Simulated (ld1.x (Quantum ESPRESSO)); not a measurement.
**A TM potential for lutetium, from input to tests**

Do these settings give a usable potential? It is generated, then checked for transferability, scattering, ghosts and hardness.

Program: ld1.x (Quantum ESPRESSO) 7.5. Reference atom: PBE, scalar-relativistic, spherical and spin-unpolarised. All values are calculated.

### Step 1. The atom and the settings

Typed settings, in words:

```
element                 : lutetium (Lu, Z = 71)
type                    : norm-conserving Troullier–Martins (Kleinman–Bylander form)
frozen core             : [Xe]
valence charge          : 17
reference configuration : 4f14 5d1 6s0 6p0 (charge +2)
partial waves           : 6s (bound, empty): rc 2.75 bohr; 6p (bound, empty): rc 1.70 bohr; 4f (bound): rc 1.00 bohr; 5d (bound): rc 2.50 bohr
local potential         : the d channel
core correction         : not asked for
```

The nodes and maxima of the atom's own shells, from an earlier all-electron run, set the scale for the radii.

All-electron outer shells of the reference configuration (PBE, scalar-relativistic, ld1.x):

| shell | level (eV) | outermost node (bohr) | outermost maximum (bohr) |
| --- | --- | --- | --- |
| 5s | -75.77 | 0.57 | 1.04 |
| 5p | -46.33 | 0.61 | 1.19 |
| 4f | -24.31 | – | 0.47 |
| 6s | -16.48 | 1.40 | 2.79 |
| 5d | -15.06 | 0.68 | 1.73 |
| 6p | -11.40 | 1.68 | 3.49 |

### Step 2. Generating the potential

Lu.in

```
 &input
   title='Lu', zed=71., rel=1, dft='PBE', iswitch=3,
   config='[Xe] 4f14 5d1 6s0 6p0',
   nld=4, rlderiv=3.00, eminld=-4.0, emaxld=5.0, deld=0.02
 /
 &inputp
   pseudotype=2, tm=.true., lloc=2,
   nlcc=.false.,
   file_pseudopw='Lu.UPF', file_wfcaegen='ae.wfc', file_wfcncgen='nc.wfc', file_beta='beta', file_chi='chi'
 /
4
6S  1  0   0.00   0.00  2.75  2.75  0.0
6P  2  1   0.00   0.00  1.70  1.70  0.0
4F  4  3  14.00   0.00  1.00  1.00  0.0
5D  3  2   1.00   0.00  2.50  2.50  0.0
 &test
   configts(1)='4f14 5d1 6s0 6p0'
 /
```

On the command line:

```
$ ld1.x < Lu.in > Lu.out
```

What the program wrote to Lu.out (without the banner and most projector matrices):

```text
     Program LD1 v.7.5
     --------------------------- All-electron run ----------------------------

     Lu
     scalar relativistic calculation

     atomic number is 71.00
     dft =PBE   lsd =0 sic =0 latt =0  beta=0.20 tr2=1.0E-14
     Exchange-correlation= PBE
                           (   1   4   3   4   0   0   0)
     mesh =1271 r(mesh) = 100.71756 a.u. xmin = -7.00 dx = 0.01250
     1 Ry =  13.60569312 eV, c = 137.03599908

     n l     nl                  e(Ry)          e(Ha)          e(eV)
     1 0     1S 1( 2.00)     -4649.6244     -2324.8122    -63261.3629
     2 0     2S 1( 2.00)      -792.3661      -396.1831    -10780.6904
     2 1     2P 1( 6.00)      -697.1369      -348.5684     -9485.0301
     3 0     3S 1( 2.00)      -180.4022       -90.2011     -2454.4973
     3 1     3P 1( 6.00)      -151.8303       -75.9151     -2065.7560
     4 0     4S 1( 2.00)       -36.7784       -18.3892      -500.3958
     4 1     4P 1( 6.00)       -27.4055       -13.7028      -372.8709
     3 2     3D 1(10.00)      -117.5544       -58.7772     -1599.4089
     5 0     5S 1( 2.00)        -5.5692        -2.7846       -75.7726
     5 1     5P 1( 6.00)        -3.4054        -1.7027       -46.3323
     4 2     4D 1(10.00)       -15.1855        -7.5927      -206.6091
     4 3     4F 1(14.00)        -1.7868        -0.8934       -24.3106
     5 2     5D 1( 1.00)        -1.1071        -0.5536       -15.0630
     6 0     6S 1( 0.00)        -1.2110        -0.6055       -16.4760
     6 1     6P 1( 0.00)        -0.8377        -0.4189       -11.3978

     final scf error:  4.5E-15 reached in  31 iterations

     Etot =  -29125.180370 Ry,  -14562.590185 Ha, -396268.266269 eV

     Ekin =   31829.343243 Ry,   15914.671622 Ha,  433060.276473 eV
     Encl =  -71703.115725 Ry,  -35851.557863 Ha, -975570.588519 eV
     Eh   =   11348.245265 Ry,    5674.122632 Ha,  154400.742555 eV
     Exc  =    -599.653153 Ry,    -299.826576 Ha,   -8158.696778 eV

     normalization and overlap integrals

     s(1S/1S) =  1.000000  <r> =   0.0193  <r2> =    0.0005  r(max) =   0.0121
     s(2S/2S) =  1.000000  <r> =   0.0818  <r2> =    0.0079  r(max) =   0.0689
     s(2P/2P) =  1.000000  <r> =   0.0729  <r2> =    0.0065  r(max) =   0.0564
     s(3S/3S) =  1.000000  <r> =   0.2126  <r2> =    0.0517  r(max) =   0.1969
     s(3P/3P) =  1.000000  <r> =   0.2123  <r2> =    0.0523  r(max) =   0.1920
     s(4S/4S) =  1.000000  <r> =   0.4779  <r2> =    0.2579  r(max) =   0.4437
     s(4P/4P) =  1.000000  <r> =   0.5078  <r2> =    0.2935  r(max) =   0.4664
     s(3D/3D) =  1.000000  <r> =   0.1925  <r2> =    0.0434  r(max) =   0.1572
     s(5S/5S) =  1.000000  <r> =   1.1706  <r2> =    1.5432  r(max) =   1.0380
     s(5P/5P) =  1.000000  <r> =   1.3880  <r2> =    2.1909  r(max) =   1.1910
     s(4D/4D) =  1.000000  <r> =   0.5475  <r2> =    0.3481  r(max) =   0.4782
     s(4F/4F) =  1.000000  <r> =   0.7219  <r2> =    0.6908  r(max) =   0.4664
     s(5D/5D) =  1.000000  <r> =   2.2679  <r2> =    6.0850  r(max) =   1.7329
     s(6S/6S) =  1.000000  <r> =   3.1254  <r2> =   10.9366  r(max) =   2.7866
     s(6P/6P) =  1.000000  <r> =   3.9082  <r2> =   17.0989  r(max) =   3.4897

     ------------------------ End of All-electron run ------------------------

     --------------------- Generating NC pseudopotential ---------------------

      Generating local pot.: lloc=2, matching radius rcloc =   2.5000

      Wfc   6S  rcut= 2.752  Using Troullier-Martins method

      Wfc   6P  rcut= 1.711  Using Troullier-Martins method

      Wfc   4F  rcut= 1.012  Using Troullier-Martins method

     ------------------- End of pseudopotential generation -------------------

     [... the all-electron block is printed once more ...]


     Computing logarithmic derivative in   2.98497

       Warning: n=2, l=1 expected 0 nodes, found 2
       Setting wfc to zero for this iteration
       (This warning will only be printed once per wavefunction)

     Computing logarithmic derivative in   2.98497
     Computing the partial wave expansion
     R is outside the sphere for l=    0 j= 0.00
     R is outside the sphere for l=    1 j= 0.00
       no projector for channel:   2
     R is outside the sphere for l=    3 j= 0.00

     ---------------------- Testing the pseudopotential ----------------------

     Lu
     scalar relativistic calculation

     atomic number is 71.00   valence charge is 17.00
     dft =PBE   lsd =0 sic =0 latt =0  beta=0.20 tr2=1.0E-14
     mesh =1271 r(mesh) = 100.71756 xmin = -7.00 dx = 0.01250

     n l     nl             e AE (Ry)        e PS (Ry)    De AE-PS (Ry)
     4 3     4F   1(14.00)       -1.78679       -1.78677       -0.00003
     3 2     5D   1( 1.00)       -1.10711       -1.10711        0.00000
     1 0     6S   1( 0.00)       -1.21097       -1.21097        0.00000
     2 1     6P   1( 0.00)       -0.83773       -0.83773        0.00000

     eps = 6.0E-15  iter =  9

     Etot =  -29125.180370 Ry,  -14562.590185 Ha, -396268.266269 eV
     Etotps =  -275.574955 Ry,    -137.787478 Ha,   -3749.388276 eV

     Ekin =     622.613213 Ry,     311.306606 Ha,    8471.084306 eV
     Encl =    -604.913021 Ry,    -302.456511 Ha,   -8230.260931 eV
     Ehrt =     259.413531 Ry,     129.706765 Ha,    3529.500893 eV
     Ecxc =     -33.423670 Ry,     -16.711835 Ha,    -454.752198 eV
     Epseu=    -519.265008 Ry,    -259.632504 Ha,   -7064.960346 eV

     ---------------------- End of pseudopotential test ----------------------
```

It took 4.7 s on 1 thread of Neoverse-V1, shared host. This counts the later configuration tests of the new file too.

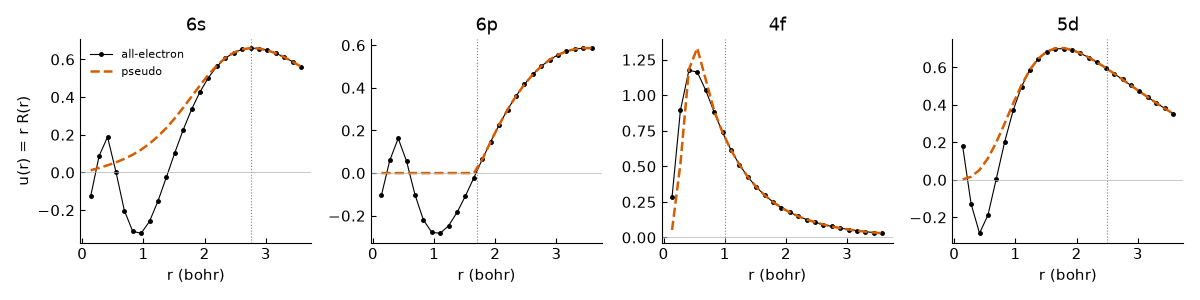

All-electron and pseudo partial waves (6s, 6p, 4f, 5d), with the matching radii dotted. The curves join 26 sampled radii, too few to resolve the innermost nodes.

(Continued in part 2 of 2.)
